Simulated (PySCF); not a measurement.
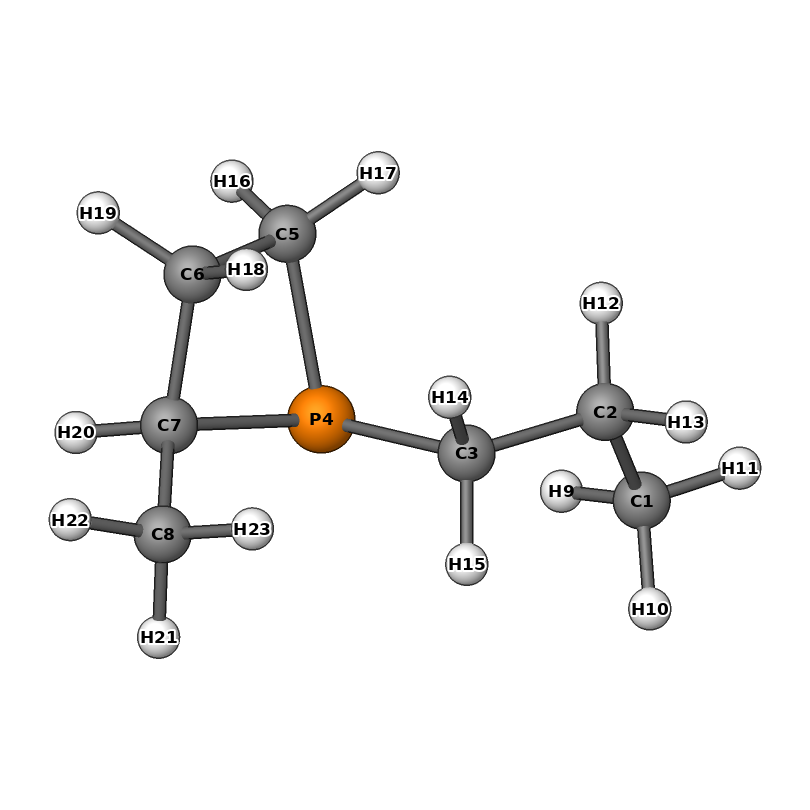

The questions are on Hirshfeld charges. Computed geometry: GFN2-xTB optimisation. No frequency run is at hand to confirm it as a minimum. Method: PBE0/pcSseg-1, gas phase (PySCF 2.14.0).

**Which atom carries the highest charge (most positive or least negative)?**

P4 (0.14 e).

**And the lowest?**

C1, C5, C8 (−0.12 e).

Give the Hirshfeld charges atom by atom.

```tsv
atom	value (e)
C1	−0.12
C2	−0.07
C3	−0.11
P4	0.14
C5	−0.12
C6	−0.08
C7	−0.06
C8	−0.12
H9	0.03
H10	0.04
H11	0.04
H12	0.03
H13	0.04
H14	0.03
H15	0.04
H16	0.04
H17	0.04
H18	0.04
H19	0.03
H20	0.03
H21	0.04
H22	0.04
H23	0.04
```

The geometry is semi-empirical. Around P such bond lengths and angles can be off by a tenth of an ångström or more and by several degrees, and values that hang on the shape move with them.

The PBE0/pcSseg-1 NMR shielding run behind this (23 atoms in its input) took 2.5 min (wall time) on one thread (processor not recorded).
